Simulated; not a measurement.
# Bond angles in 50SiO₂–29CaO–21ZnO (mol %) glass

A 50SiO₂–29CaO–21ZnO (mol %) glass at 3.01 g/cm³. 140 atoms were held at 4000 K as a melt, then quenched to 300 K at 25 K/ps, with the pair potential of Pedone and co-workers (2006), and the energy was minimised.

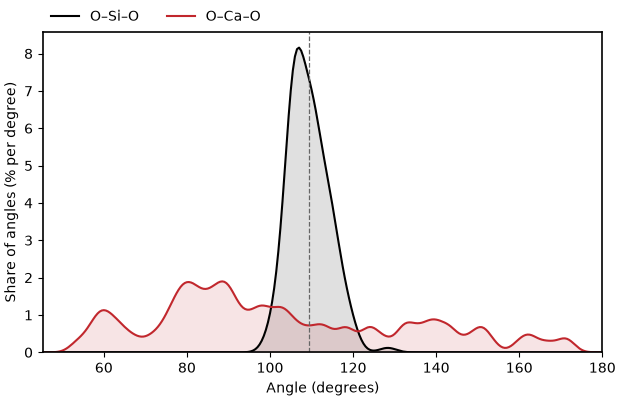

The O–Si–O angles average 109.4° with a standard deviation of 4.6°; every Si atom has four neighbours, and a regular tetrahedron has 109.5° (dashed). The O–Ca–O angles average 102.7° with a standard deviation of 30.1°; 5 of the 16 Ca atoms have five neighbours, 5 six, 4 seven and 2 four, counted to 3.1 Å. The curves are smoothed by 2°.

Unless a measurement is named, the values are calculated.

The run (SCF and DOS, PBEsol, Ca4Zn3Si7O21, 140 atoms, k-mesh 1×1×1, cutoff 420 eV) took 77 s on 4 threads of Arm Neoverse V1, shared host.
